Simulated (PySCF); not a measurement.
# Excited-state calculation of C3H7AlN2O

C3H7AlN2O, computed with TDA KT2/3-21G, vertical, gas phase, core orbitals frozen in the response (PySCF 2.14.0).

The geometry comes from this level: GFN2-xTB. It belongs to a series of runs on one base structure; here: KT2/3-21G; 6 states, TDA.

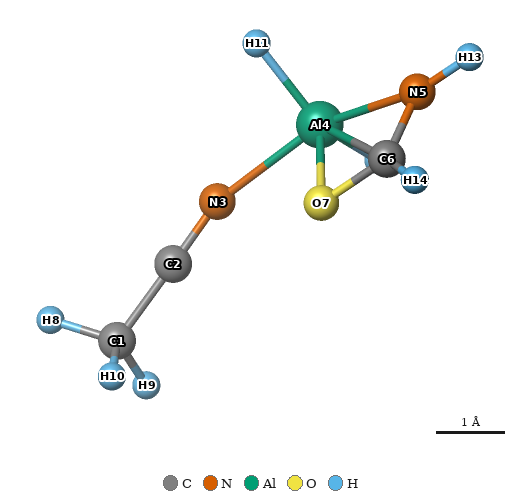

*The structure as given in the input (ball-and-stick view, seen at a tilt; atoms are numbered from 1 in the order of the input). Sticks mark near contacts.*

**Input file**
```
{"job": {"kind": "uv", "xc": "KT2", "basis": "3-21G", "nstates": 6, "ntriplets": 0, "tda": true}, "charge": 0, "multiplicity": 1}
C      3.041400     1.133757    -0.054408
C      1.860135     0.412704     0.296152
N      0.924091    -0.174345     0.597892
Al    -0.937447    -0.960953     0.420199
N     -2.791353    -1.073758    -0.364365
C     -2.436622    -0.023342    -1.023633
O     -1.268767     0.434533    -0.844628
H      3.564042     1.446620     0.849137
H      3.694499     0.497047    -0.650653
H      2.763443     2.012394    -0.635784
H     -1.288644    -0.556475     1.868879
H     -0.302922    -2.215632    -0.235277
H     -3.725904    -1.429710    -0.515545
H     -3.096629     0.496687    -1.735111
```

The first line tells a small driver script what to run in PySCF; the rest is the geometry in Å.

Launch command:
```bash
OMP_NUM_THREADS=1 python <driver script> task.json out
```

**Log**
```
coarse grid: 12432 points
cycle   1  E = -549.6692212012  dE =  7.601e-01  |g| = 8.937e-01  |ddm| = 3.690e+00
cycle   2  E = -548.6534431391  dE =  1.016e+00  |g| = 2.307e+00  |ddm| = 3.097e+00
cycle   3  E = -549.7693980608  dE = -1.116e+00  |g| = 5.639e-01  |ddm| = 2.545e+00
cycle   4  E = -549.8419821274  dE = -7.258e-02  |g| = 1.666e-01  |ddm| = 6.459e-01
cycle   5  E = -549.8467063034  dE = -4.724e-03  |g| = 8.488e-02  |ddm| = 1.792e-01
cycle   6  E = -549.8480464405  dE = -1.340e-03  |g| = 3.740e-02  |ddm| = 9.131e-02
cycle   7  E = -549.8483536420  dE = -3.072e-04  |g| = 6.152e-03  |ddm| = 3.093e-02
cycle   8  E = -549.8483643586  dE = -1.072e-05  |g| = 8.836e-04  |ddm| = 8.115e-03
cycle   9  E = -549.8483645945  dE = -2.358e-07  |g| = 2.513e-04  |ddm| = 1.477e-03
final grid: 116312 points
cycle  10  E = -549.8099992230  dE = -7.249e-05  |g| = 1.521e-02  |ddm| = 3.235e-02
cycle  11  E = -549.8096061926  dE =  3.930e-04  |g| = 4.466e-02  |ddm| = 5.058e-02
cycle  12  E = -549.8100446981  dE = -4.385e-04  |g| = 2.665e-03  |ddm| = 4.131e-02
cycle  13  E = -549.8100464643  dE = -1.766e-06  |g| = 5.051e-04  |ddm| = 2.861e-03
cycle  14  E = -549.8100465314  dE = -6.711e-08  |g| = 2.056e-04  |ddm| = 7.218e-04
cycle  15  E = -549.8100465409  dE = -9.477e-09  |g| = 4.150e-05  |ddm| = 1.764e-04
cycle  16  E = -549.8100465411  dE = -2.827e-10  |g| = 2.470e-05  |ddm| = 5.556e-05
```

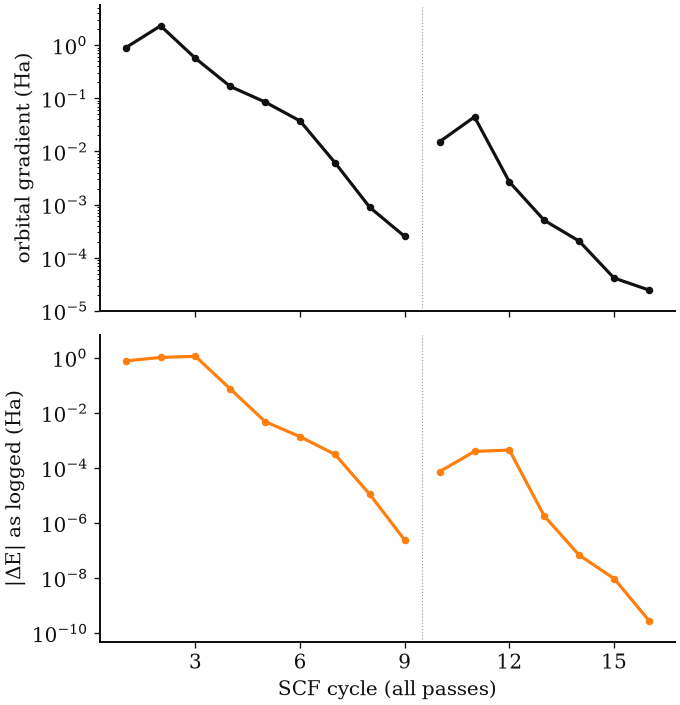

*Convergence of the self-consistent field: orbital gradient and size of the energy change against the SCF cycle. The dotted line marks the change from a coarse to the final integration grid.*

The first 9 cycles use a coarse grid, the final grid takes over at cycle 10, and the field converges after 16 cycles in all.

```
converged SCF energy = -549.8100465411

Static polarisability (au): isotropic 63.671, principal 43.450 56.971 90.592

Singlet excitations
state   eV       nm        f      main configurations
  1   4.4804    276.7   0.00028   H->L 1.00
  2   4.7693    260.0   0.00316   H-1->L 0.48, H-2->L 0.35, H->L+1 0.16
  3   4.7774    259.5   0.00290   H-2->L 0.64, H-1->L 0.33
  4   4.8290    256.7   0.02031   H->L+1 0.73, H-1->L 0.18
  5   5.1021    243.0   0.00781   H-1->L+1 0.94
  6   5.3267    232.8   0.09933   H-2->L+1 0.85
```

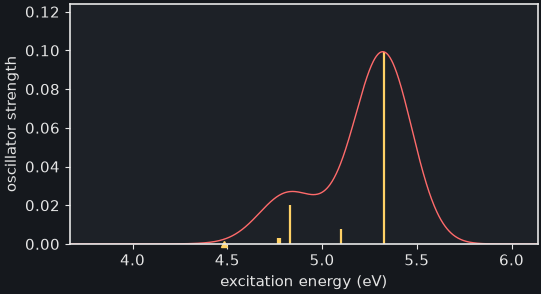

*Computed excitations as sticks (degenerate states added up, dark ones marked on the axis), with a Gaussian envelope of 0.35 eV full width at half maximum, scaled to the tallest.*

Of the 6 states the lowest lies at 4.48 eV (f = 0.000); the strongest line is at 5.33 eV, or 233 nm (f = 0.099).

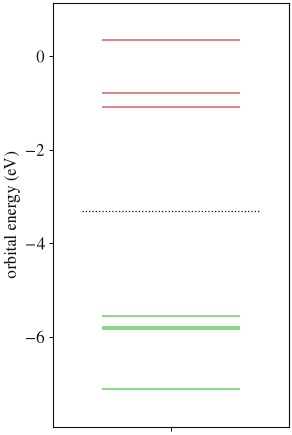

*Orbital energies near the frontier; the dotted line parts filled from empty levels, and levels within 0.02 eV of each other stand side by side.*

Highest filled −5.55 eV, lowest empty −1.08 eV, 4.47 eV apart.

**Results in brief**

```tsv
quantity	value
outcome	converged
total energy	−549.810047 hartree
HOMO	−5.55 eV
LUMO	−1.08 eV
dipole moment	5.03 D
mean polarisability	63.67 a.u.
lowest excitation	4.48 eV
hardware	1 CPU thread, shared host
wall time	7.9 s
peak memory	0.48 GiB
```

Settings chosen away from the usual ones: KT2/3-21G; 6 states, TDA.

Hardware: one thread of Intel Xeon Platinum 8488C. The machine was shared with other jobs.
